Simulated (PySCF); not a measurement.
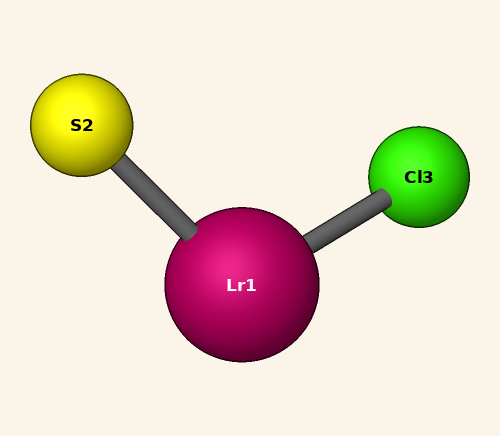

The questions are on Mulliken charges. The species is neutral and a spin singlet. The geometry was computed by an optimisation with PBE0/RSC97/def2-SVP with core potentials. Level of theory: RKS-based PBE0, Lr Stuttgart RSC 1997 with ECP60, S def2-SVP, Cl def2-SVP; scalar-relativistic core potentials; density fitting (PySCF 2.14.0).

List the Mulliken charges.

```tsv
atom	value (e)
Lr1	0.57
S2	−0.30
Cl3	−0.27
```

Mulliken values depend strongly on the basis set and can even reverse the polarity of a bond. The search tried a few shapes and spins; others may lie lower.

Cost: the PySCF run behind this (3 atoms in its input) needed 58 s on 4 threads (processor not recorded).
